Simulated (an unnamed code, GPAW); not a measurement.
# CN in line between two Na chains: relaxation, then transmission at several levels

How well does CN in line between two Na chains conduct once its atoms have relaxed, and how much do cheaper levels lose?

Program: GPAW 26.7.0 and the unnamed code. Level of theory: unnamed-code plane waves; relaxation of the junction with the lead ends held; PAW set soft_1, in the first sound run; inputs show where later runs differ. Results are calculated unless marked as measured.

## Step 1: Starting point

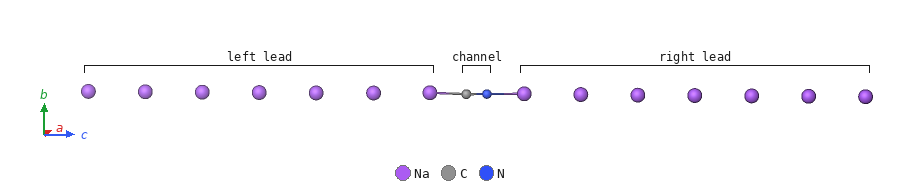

The starting structure, seen from the side, with the c axis across the page (sodium purple, carbon grey, nitrogen blue).

The cell holds 16 atoms: 14 Na, 1 C and 1 N. Cell: a = 9.000 Å, b = 9.000 Å, c = 48.344 Å, α = 90.0°, β = 90.0°, γ = 90.0°. Regions: left lead, 7 atoms (7 Na); channel, 2 atoms (1 C and 1 N); right lead, 7 atoms (7 Na). Vacuum lies along a and b. The structure is stacked along c, and the current runs across the ab planes.

## Step 2: Relaxing the atoms

Transmission follows bond lengths closely, so the atoms between the held lead ends are relaxed first, from a slightly shaken start that lets symmetry break.

input.yaml

```yaml
crystal:
  lattice:
    - [9.0, 0.0, 0.0]
    - [0.0, 9.0, 0.0]
    - [0.0, 0.0, 48.3443]
  atoms:
    - { symbol: Na, position: [0.5, 0.5, 0.034130187] }
    - { symbol: Na, position: [0.5, 0.5, 0.102390561] }
    - { symbol: Na, position: [0.5, 0.5, 0.1706509351] }
    - { symbol: Na, position: [0.5, 0.5, 0.2389113091] }
    - { symbol: Na, position: [0.5, 0.5, 0.3071716831] }
    - { symbol: Na, position: [0.4980175877, 0.5021026116, 0.3760770272] }
    - { symbol: Na, position: [0.5034364058, 0.506059487, 0.4434534023] }
    - { symbol: C, position: [0.501813924, 0.4987792611, 0.4871609382] }
    - { symbol: "N", position: [0.4976538029, 0.5004538745, 0.5118854706] }
    - { symbol: Na, position: [0.4993617633, 0.5037341669, 0.556661562] }
    - { symbol: Na, position: [0.5019078122, 0.5011504081, 0.6244591757] }
    - { symbol: Na, position: [0.5, 0.5, 0.6928283169] }
    - { symbol: Na, position: [0.5, 0.5, 0.7610886909] }
    - { symbol: Na, position: [0.5, 0.5, 0.8293490649] }
    - { symbol: Na, position: [0.5, 0.5, 0.897609439] }
    - { symbol: Na, position: [0.5, 0.5, 0.965869813] }
kpoints:
  mp_grid: { grid: [1, 1, 2] }
hamiltonian:
  xc: pbe
  pseudopotentials: { kind: paw, paw: { folder: soft_1 } }
scf:
  occupations: { method: fermi_dirac, width: 0.1 }
relax:
  f_tol: 0.03
  max_steps: 80
  constraints: [{ sites: [0, 1, 2, 3, 4, 11, 12, 13, 14, 15] }]
```

Started as:

```sh
$ dft run input.yaml --threads 4 --pin off --max-ram 8192MiB --backend cpu --events-out ev --progress --plain --runs-dir out
```

Numbers of over 12 decimals in the logs are rounded to 6 here.

The program printed:

```text
Engine: dft, aarch64-unknown-linux-gnu
Pseudopotentials: kind: paw
Pseudopotential: Na, paw, valence charge 9, recommended cutoff 420 eV (normal), soft_1/Na.paw
Pseudopotential: C, paw, valence charge 4, recommended cutoff 420 eV (normal), soft_1/C.paw
Pseudopotential: N, paw, valence charge 5, recommended cutoff 420 eV (normal), soft_1/N.paw
Functional definition: PBE
  parameter kappa = 0.804
  parameter beta = 0.066725
  exchange = pbe_x(kappa = kappa, mu = beta*pi^2/3)
  correlation = pbe_c(beta = beta)
Crystal: 16 atoms, lattice volume = 3915.888 Å³
Basis set: ecut = 420 eV, 76525 PW (Γ), exchange–correlation on 128×128×648 points (8 copies of the dense FFT grid, shifted against one another)
Bands: 84, of which v1, the nominal top of the filled ones, is band 68 counted from 1 (67 counted from 0)
Symmetry: 1 space group operations
Space group: P1 (ITA 1), of the structure as read, at distance tolerance 1.6e-4 Å
k-points: 2
Non-local potential: Na, projectors of the file, l = 0: 3, l = 1: 2, l = 2: 1
Non-local potential: C, projectors of the file, l = 0: 2, l = 1: 2, l = 2: 1
Non-local potential: N, projectors of the file, l = 0: 2, l = 1: 2, l = 2: 1
PAW form: soft (Blöchl's): semilocal exchange-correlation on the pseudo side does not see the compensation charge
PAW one-centre angular grid: Na, 110 points (default); XC on 64 Gauss nodes
PAW one-centre angular grid: C, 110 points (default); XC on 64 Gauss nodes
PAW one-centre angular grid: N, 110 points (default); XC on 64 Gauss nodes
Initial density: superposition of atomic densities (neutral atoms: chi_scale 0, normalization atom)
Initial wavefunctions: pseudopotential atomic-orbital guess
Functional: x = pbe(κ = 0.804, μ = 0.219515), c = pbe(β = 0.066725)
SCF iter   1: F=—  HF=-21442.918843 eV  |F-HF|=—  |Δ(HF+E_count)|=         —  Δρ=2.93e-2  dr2=1.64e2  ethr=3.10e-3  ⟨swp⟩=21.5  Hψ=962  notcnv=0
preconditioner: auto → LDOS  [metal: Δε(μ)=0.190 eV  Ē_g=2.089 eV  σ=0.100 eV  W_gap=0.40  n_scr=226 (ndim 8)  ℏωp=2.1 eV  f_vac=0.639  D(μ)=12.05/eV (n_scr^D=30)  β→1.0]
SCF iter   2: F=—  HF=-21473.524410 eV  |F-HF|=—  |Δ(HF+E_count)|=    3.06e1  Δρ=4.85e-2  dr2=6.24e2  ethr=3.10e-3  ⟨swp⟩=11.5  Hψ=601  notcnv=0  defer=1  recentre
SCF iter   3: F=—  HF=-21437.166493 eV  |F-HF|=—  |Δ(HF+E_count)|=    3.64e1  Δρ=7.22e-3  dr2=1.38e0  ethr=3.10e-3  ⟨swp⟩=7.0  Hψ=437  notcnv=0  defer=3
SCF iter   4: F=—  HF=-21436.956349 eV  |F-HF|=—  |Δ(HF+E_count)|=   2.10e-1  Δρ=4.25e-3  dr2=3.36e-1  ethr=1.02e-3  ⟨swp⟩=5.0  Hψ=283  notcnv=0
SCF iter   5: F=—  HF=-21437.024401 eV  |F-HF|=—  |Δ(HF+E_count)|=   6.81e-2  Δρ=3.22e-3  dr2=5.92e-1  ethr=2.49e-4  ⟨swp⟩=2.0  Hψ=250  notcnv=0
SCF iter   6: F=—  HF=-21436.922986 eV  |F-HF|=—  |Δ(HF+E_count)|=   1.01e-1  Δρ=7.38e-4  dr2=3.87e-2  ethr=2.49e-4  ⟨swp⟩=2.0  Hψ=227  notcnv=0
SCF iter   7: F=—  HF=-21436.923898 eV  |F-HF|=—  |Δ(HF+E_count)|=   9.12e-4  Δρ=4.93e-4  dr2=1.95e-2  ethr=2.86e-5  ⟨swp⟩=2.0  Hψ=192  notcnv=0
SCF iter   8: F=—  HF=-21436.921172 eV  |F-HF|=—  |Δ(HF+E_count)|=   2.73e-3  Δρ=3.17e-4  dr2=6.02e-3  ethr=1.44e-5  ⟨swp⟩=2.0  Hψ=181  notcnv=0
SCF iter   9: F=—  HF=-21436.919559 eV  |F-HF|=—  |Δ(HF+E_count)|=   1.61e-3  Δρ=7.04e-5  dr2=5.80e-4  ethr=4.46e-6  ⟨swp⟩=2.0  Hψ=195  notcnv=0
SCF iter  10: F=—  HF=-21436.919548 eV  |F-HF|=—  |Δ(HF+E_count)|=   1.06e-5  Δρ=4.26e-5  dr2=5.35e-4  ethr=4.29e-7  ⟨swp⟩=2.0  Hψ=288  notcnv=0
SCF iter  11: F=—  HF=-21436.919481 eV  |F-HF|=—  |Δ(HF+E_count)|=   6.73e-5  Δρ=1.43e-5  dr2=2.36e-5  ethr=3.96e-7  ⟨swp⟩=2.0  Hψ=190  notcnv=0
SCF iter  12: F=-21436.919483 eV  HF=-21436.919483 eV  |F-HF|=6.38e-7  |Δ(HF+E_count)|=   2.37e-6  Δρ=5.09e-6  dr2=1.97e-6  ethr=1.67e-8  ⟨swp⟩=5.0  Hψ=479  notcnv=0
SCF 1 converged in 12 iterations: F = -21436.919483 eV  dr2 = 1.97e-6
  greatest PAW one-centre occupation: 0.999 electrons in one spin orbital (limit 2), on the Na atom at site 6 (counted from 0), in its partial waves of l = 0
relax step   1: F+E_penalty+E_count = -21436.91948264 eV  Δ(F+E_penalty+E_count) = +0.000e0 eV  max|allowed force component| = 4.087e0 eV/Å  Δτ_max = 0.0000 Å  (12 SCF iters, dr2 threshold 2.25e-5 eV, accepted)
Initial density: handed on by an earlier stage of this run
Initial wavefunctions: those handed on with the density
iter 1 solved again at ethr=5.28e-5 eV; its pass at ethr=3.10e-3 eV (dr2=7.13e-2 eV) is discarded
SCF iter   1: F=—  HF=-21437.099355 eV  |F-HF|=—  |Δ(HF+E_count)|=         —  Δρ=1.81e-3  dr2=7.65e-2  ethr=5.28e-5  ⟨swp⟩=2.0  Hψ=506  notcnv=0
preconditioner: auto → LDOS  [metal: Δε(μ)=0.253 eV  Ē_g=2.152 eV  σ=0.100 eV  W_gap=0.44  n_scr=226 (ndim 8)  ℏωp=2.1 eV  f_vac=0.675  D(μ)=8.36/eV (n_scr^D=8)  β→1.0]
SCF iter   2: F=—  HF=-21437.155725 eV  |F-HF|=—  |Δ(HF+E_count)|=   5.64e-2  Δρ=2.73e-3  dr2=3.79e-1  ethr=5.28e-5  ⟨swp⟩=4.0  Hψ=236  notcnv=0
SCF iter   3: F=—  HF=-21437.088337 eV  |F-HF|=—  |Δ(HF+E_count)|=   6.74e-2  Δρ=6.62e-4  dr2=2.49e-2  ethr=5.28e-5  ⟨swp⟩=3.0  Hψ=212  notcnv=0
SCF iter   4: F=—  HF=-21437.083706 eV  |F-HF|=—  |Δ(HF+E_count)|=   4.63e-3  Δρ=7.39e-5  dr2=5.60e-4  ethr=1.84e-5  ⟨swp⟩=2.0  Hψ=178  notcnv=0
SCF iter   5: F=-21437.083574 eV  HF=-21437.083624 eV  |F-HF|=5.07e-5  |Δ(HF+E_count)|=   8.18e-5  Δρ=1.50e-5  dr2=8.37e-5  ethr=7.41e-8  ⟨swp⟩=4.0  Hψ=512  notcnv=0
SCF 2 converged in 5 iterations: F = -21437.083574 eV  dr2 = 8.37e-5
relax step   2: F+E_penalty+E_count = -21437.08357372 eV  Δ(F+E_penalty+E_count) = -1.641e-1 eV  max|allowed force component| = 6.904e-1 eV/Å  Δτ_max = 0.0579 Å  (5 SCF iters, dr2 threshold 1.00e-4 eV, accepted)
SCF iter   1: F=—  HF=-21437.133220 eV  |F-HF|=—  |Δ(HF+E_count)|=         —  Δρ=1.56e-3  dr2=5.30e-2  ethr=6.53e-4  ⟨swp⟩=4.5  Hψ=313  notcnv=0
preconditioner: auto → LDOS  [metal: Δε(μ)=0.253 eV  Ē_g=3.282 eV  σ=0.100 eV  W_gap=0.43  n_scr=226 (ndim 8)  ℏωp=2.6 eV  f_vac=0.676  D(μ)=8.31/eV (n_scr^D=8)  β→1.0]
SCF iter   2: F=—  HF=-21437.175445 eV  |F-HF|=—  |Δ(HF+E_count)|=   4.22e-2  Δρ=2.30e-3  dr2=2.80e-1  ethr=3.93e-5  ⟨swp⟩=3.0  Hψ=240  notcnv=0
SCF iter   3: F=—  HF=-21437.126467 eV  |F-HF|=—  |Δ(HF+E_count)|=   4.90e-2  Δρ=4.97e-4  dr2=1.24e-2  ethr=3.93e-5  ⟨swp⟩=3.0  Hψ=200  notcnv=0
SCF iter   4: F=—  HF=-21437.124547 eV  |F-HF|=—  |Δ(HF+E_count)|=   1.92e-3  Δρ=4.91e-5  dr2=1.60e-4  ethr=9.21e-6  ⟨swp⟩=2.0  Hψ=204  notcnv=0
SCF iter   5: F=-21437.124539 eV  HF=-21437.124545 eV  |F-HF|=6.04e-6  |Δ(HF+E_count)|=   2.06e-6  Δρ=1.38e-5  dr2=2.73e-5  ethr=2.21e-8  ⟨swp⟩=4.0  Hψ=564  notcnv=0
SCF 3 converged in 5 iterations: F = -21437.124539 eV  dr2 = 2.73e-5
  greatest PAW one-centre occupation: 0.999 electrons in one spin orbital (limit 2), on the Na atom at site 5 (counted from 0), in its partial waves of l = 0
relax step   3: F+E_penalty+E_count = -21437.12453866 eV  Δ(F+E_penalty+E_count) = -4.096e-2 eV  max|allowed force component| = 6.091e-2 eV/Å  Δτ_max = 0.0631 Å  (5 SCF iters, dr2 threshold 2.98e-5 eV, accepted)
[... from here on, the SCF cycles and remarks between the steps are left out ...]
relax step   4: F+E_penalty+E_count = -21437.12680333 eV  Δ(F+E_penalty+E_count) = -2.265e-3 eV  max|allowed force component| = 3.137e-2 eV/Å  Δτ_max = 0.0268 Å  (8 SCF iters, accepted)
relax step   5: F+E_penalty+E_count = -21437.13259117 eV  Δ(F+E_penalty+E_count) = -5.788e-3 eV  max|allowed force component| = 2.483e-2 eV/Å  Δτ_max = 0.2000 Å  (8 SCF iters, accepted)
relax step   6: F+E_penalty+E_count = -21437.13453367 eV  Δ(F+E_penalty+E_count) = -1.942e-3 eV  max|allowed force component| = 2.827e-2 eV/Å  Δτ_max = 0.0424 Å  (7 SCF iters, accepted)
relax step   7: F+E_penalty+E_count = -21437.13695647 eV  Δ(F+E_penalty+E_count) = -2.423e-3 eV  max|allowed force component| = 3.202e-2 eV/Å  Δτ_max = 0.0478 Å  (7 SCF iters, accepted)
relax step   8: F+E_penalty+E_count = -21437.14990749 eV  Δ(F+E_penalty+E_count) = -1.295e-2 eV  max|allowed force component| = 4.379e-2 eV/Å  Δτ_max = 0.1937 Å  (7 SCF iters, dr2 threshold 1.03e-6 eV, accepted)
relax step   9: F+E_penalty+E_count = -21437.15577486 eV  Δ(F+E_penalty+E_count) = -5.867e-3 eV  max|allowed force component| = 4.774e-2 eV/Å  Δτ_max = 0.0757 Å  (6 SCF iters, dr2 threshold 1.92e-6 eV, accepted)
relax step  10: F+E_penalty+E_count = -21437.16238656 eV  Δ(F+E_penalty+E_count) = -6.612e-3 eV  max|allowed force component| = 5.053e-2 eV/Å  Δτ_max = 0.0795 Å  (6 SCF iters, dr2 threshold 2.28e-6 eV, accepted)
relax step  11: F+E_penalty+E_count = -21437.17983412 eV  Δ(F+E_penalty+E_count) = -1.745e-2 eV  max|allowed force component| = 5.042e-2 eV/Å  Δτ_max = 0.1923 Å  (6 SCF iters, dr2 threshold 2.55e-6 eV, accepted)
relax step  12: F+E_penalty+E_count = -21437.18723891 eV  Δ(F+E_penalty+E_count) = -7.405e-3 eV  max|allowed force component| = 5.005e-2 eV/Å  Δτ_max = 0.0861 Å  (6 SCF iters, dr2 threshold 2.53e-6 eV, accepted)
relax step  13: F+E_penalty+E_count = -21437.20363399 eV  Δ(F+E_penalty+E_count) = -1.640e-2 eV  max|allowed force component| = 3.854e-2 eV/Å  Δτ_max = 0.1986 Å  (7 SCF iters, dr2 threshold 2.47e-6 eV, accepted)
relax step  14: F+E_penalty+E_count = -21437.21589120 eV  Δ(F+E_penalty+E_count) = -1.226e-2 eV  max|allowed force component| = 2.242e-2 eV/Å  Δτ_max = 0.1964 Å  (9 SCF iters, accepted)
SCF iter   1: F=—  HF=-21437.222848 eV  |F-HF|=—  |Δ(HF+E_count)|=         —  Δρ=1.04e-3  dr2=3.51e-2  ethr=2.28e-4  ⟨swp⟩=8.5  Hψ=537  notcnv=0
preconditioner: auto → LDOS  [metal: Δε(μ)=0.259 eV  Ē_g=3.234 eV  σ=0.100 eV  W_gap=0.44  n_scr=226 (ndim 8)  ℏωp=2.6 eV  f_vac=0.670  D(μ)=8.28/eV (n_scr^D=8)  β→1.0]
SCF iter   2: F=—  HF=-21437.238091 eV  |F-HF|=—  |Δ(HF+E_count)|=   1.52e-2  Δρ=1.25e-3  dr2=8.52e-2  ethr=2.60e-5  ⟨swp⟩=3.0  Hψ=226  notcnv=0  recentre
SCF iter   3: F=—  HF=-21437.223964 eV  |F-HF|=—  |Δ(HF+E_count)|=   1.41e-2  Δρ=5.46e-4  dr2=1.14e-2  ethr=2.60e-5  ⟨swp⟩=3.0  Hψ=186  notcnv=0
SCF iter   4: F=—  HF=-21437.222522 eV  |F-HF|=—  |Δ(HF+E_count)|=   1.44e-3  Δρ=8.00e-5  dr2=3.99e-4  ethr=8.41e-6  ⟨swp⟩=2.0  Hψ=178  notcnv=0
SCF iter   5: F=—  HF=-21437.222685 eV  |F-HF|=—  |Δ(HF+E_count)|=   1.63e-4  Δρ=1.89e-5  dr2=3.70e-5  ethr=2.96e-7  ⟨swp⟩=2.0  Hψ=196  notcnv=0
SCF iter   6: F=—  HF=-21437.223025 eV  |F-HF|=—  |Δ(HF+E_count)|=   3.40e-4  Δρ=7.48e-6  dr2=5.64e-6  ethr=2.74e-8  ⟨swp⟩=2.0  Hψ=304  notcnv=0
SCF iter   7: F=—  HF=-21437.223027 eV  |F-HF|=—  |Δ(HF+E_count)|=   1.21e-6  Δρ=2.37e-6  dr2=4.41e-7  ethr=4.18e-9  ⟨swp⟩=2.0  Hψ=198  notcnv=0
SCF iter   8: F=—  HF=-21437.223027 eV  |F-HF|=—  |Δ(HF+E_count)|=   2.49e-7  Δρ=1.13e-6  dr2=1.39e-7  ethr=7.41e-11  ⟨swp⟩=6.0  Hψ=585  notcnv=0
SCF iter   9: F=-21437.223027 eV  HF=-21437.223027 eV  |F-HF|=2.83e-8  |Δ(HF+E_count)|=   1.02e-9  Δρ=2.88e-7  dr2=3.62e-8  ethr=7.41e-11  ⟨swp⟩=5.0  Hψ=480  notcnv=0
SCF 15 converged in 9 iterations: F = -21437.223027 eV  dr2 = 3.62e-8
relax step  15: F+E_penalty+E_count = -21437.22302682 eV  Δ(F+E_penalty+E_count) = -7.136e-3 eV  max|allowed force component| = 2.480e-2 eV/Å  Δτ_max = 0.1900 Å  (9 SCF iters, accepted)
SCF converged after 9 iterations
Free energy (F): -21437.223027 eV
Harris-Foulkes:  -21437.223027 eV  (|F-HF|=2.83e-8)
Internal energy: -21436.949299 eV  (E = F + TS)
E sigma→0 (E₀):  -21437.086163 eV
Entropy (-TS):   -0.273728 eV (-17.108 meV/atom)
Fermi energy:    -2.314087 eV
--- Per-component energies (eV) ---
  E_band       = -4022.186551
  E_kinetic    = 1784.722870
  E_local      = -32989.976770  (includes V_loc(G=0)·N_el)
  E_nonlocal   = 3954.585869
  E_hartree    = 12707.826598
  E_xc         = -601.740146
  E_vxc        = -768.636247  (∫ρ·V_xc dr)
  E_paw        = -4338.009551  (= ΣΔE_a)
  E_vpaw       = -1418.534736  (= ΣTr[D̂ρ^β])
  E_aug_tail   = 0.001118  (compensation charges beyond the density's cutoff)
  E_ewald      = -1954.359286
  E_smearing   = -0.273728  (= −TS)
  E_closure    = 0.000000  (closes the sum)
  Σ components = -21437.223027   (vs F -21437.223027, Δ=0.00e0)
--- Forces (eV/Å), atoms counted from 1 ---
  atom   1  Na    -0.00000784     0.00000228    -0.00474423
  atom   2  Na    -0.00005353     0.00001616     0.00520327
  atom   3  Na     0.00128258    -0.00039252    -0.00609153
  atom   4  Na    -0.00628473     0.00198712     0.00664081
  atom   5  Na     0.01401550    -0.00426362     0.09907085
  atom   6  Na    -0.00537077     0.00172361     0.00020566
  atom   7  Na    -0.01014172     0.00197255    -0.01020092
  atom   8  C     -0.00166877     0.00081964     0.02479887
  atom   9  N     -0.00181729    -0.00084848    -0.01789883
  atom  10  Na     0.01364030    -0.00086225    -0.00059684
  atom  11  Na     0.00388713    -0.00036700    -0.00117828
  atom  12  Na    -0.01218577     0.00050454    -0.09199370
  atom  13  Na     0.00580188    -0.00033805    -0.00963858
  atom  14  Na    -0.00114012     0.00007004     0.00733943
  atom  15  Na     0.00004512    -0.00000302    -0.00575383
  atom  16  Na     0.00000733    -0.00000060     0.00489295
  max |Σ_I F_I| component: 5.51e-5 eV/Å
--- Relaxed structure (15 steps of the walk, 15 accepted, 0 SCFs on fresh bases) ---
  F+E_penalty+E_count = -21437.22302682 eV   max|allowed force component| = 2.480e-2 eV/Å
  atoms:
    - { symbol: Na, position: [0.5, 0.5, 0.034130187] }
    - { symbol: Na, position: [0.5, 0.5, 0.102390561] }
    - { symbol: Na, position: [0.5, 0.5, 0.1706509351] }
    - { symbol: Na, position: [0.5, 0.5, 0.2389113091] }
    - { symbol: Na, position: [0.5, 0.5, 0.3071716831] }
    - { symbol: Na, position: [0.336775, 0.549725, 0.370826] }
    - { symbol: Na, position: [0.481361, 0.505672, 0.438170] }
    - { symbol: C, position: [0.501433, 0.498887, 0.487407] }
    - { symbol: N, position: [0.505712, 0.497649, 0.511635] }
    - { symbol: Na, position: [0.520743, 0.496555, 0.558233] }
    - { symbol: Na, position: [0.648177, 0.491014, 0.626982] }
    - { symbol: Na, position: [0.5, 0.5, 0.6928283169] }
    - { symbol: Na, position: [0.5, 0.5, 0.761089] }
    - { symbol: Na, position: [0.5, 0.5, 0.8293490649] }
    - { symbol: Na, position: [0.5, 0.5, 0.897609439] }
    - { symbol: Na, position: [0.5, 0.5, 0.965869813] }
```

It took 1.8 min on 4 threads of Arm Neoverse V2, shared host; peak memory 3.6 GiB; 6.9 min of CPU time.

This run has no spin polarisation although its electron count is odd.

Relaxation path:

| step | energy less that of the first step (eV) | largest force component (eV/Å) |
| --- | --- | --- |
| 1 | 0.0000 | 4.0870 |
| 2 | -0.1641 | 0.6904 |
| 3 | -0.2051 | 0.0609 |
| 4 | -0.2073 | 0.0314 |
| 5 | -0.2131 | 0.0248 |
| 6 | -0.2151 | 0.0283 |
| 7 | -0.2175 | 0.0320 |
| 8 | -0.2304 | 0.0438 |
| 9 | -0.2363 | 0.0477 |
| 10 | -0.2429 | 0.0505 |
| 11 | -0.2604 | 0.0504 |
| 12 | -0.2678 | 0.0500 |
| 13 | -0.2842 | 0.0385 |
| 14 | -0.2964 | 0.0224 |
| 15 | -0.3035 | 0.0248 |

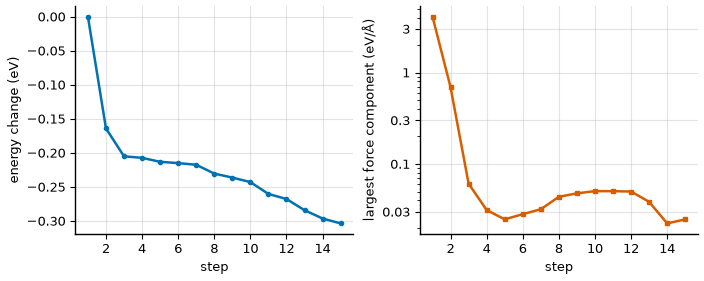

Energy and largest force along the relaxation.

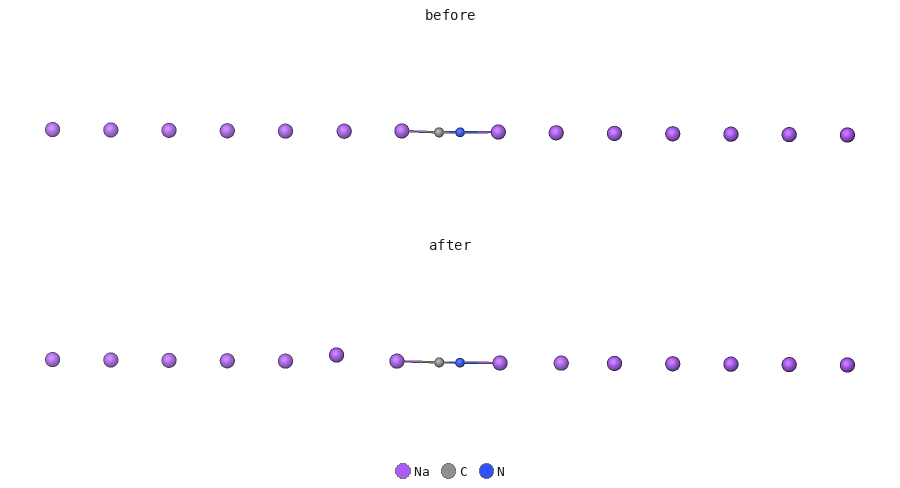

Before and after, at one scale.

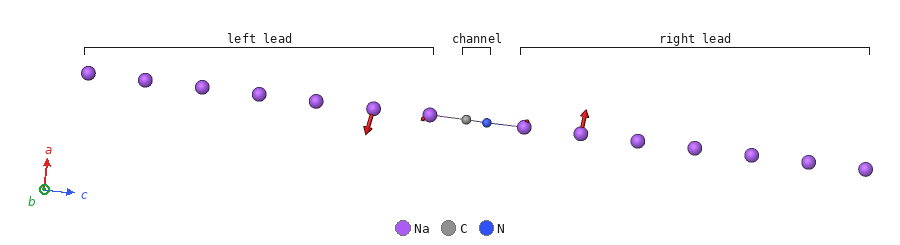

Displacements in the relaxation, scaled; the longest in the cell stands for 1.53 Å.

The atoms that moved most (Å):

| atom | dx | dy | dz | length |
| --- | --- | --- | --- | --- |
| Na6 | -1.451 | 0.429 | -0.254 | 1.534 |
| Na11 | 1.316 | -0.091 | 0.122 | 1.325 |
| Na7 | -0.199 | -0.003 | -0.255 | 0.324 |
| Na10 | 0.192 | -0.065 | 0.076 | 0.217 |
| N9 | 0.073 | -0.025 | -0.012 | 0.078 |
| C8 | -0.003 | 0.001 | 0.012 | 0.012 |

Numbers from this step:

| Item | Value |
| --- | --- |
| free energy | -21437.2230 eV |
| smearing term TS | 0.2737 eV |
| symmetry operations | 1 |

The relaxation lowered the energy of the cell by 0.304 eV.

(Part 1 of 3 ends here.)

[Logs are printed without paths, hosts, clocks, repeated set-up lines and the standing remarks that a program may print on its own settings, such as how far it seeks lower states.]

[Hosts, paths, dates, database ids (printed as entryN), source tags and the programs' standing remarks are cut or masked in the printed files.]
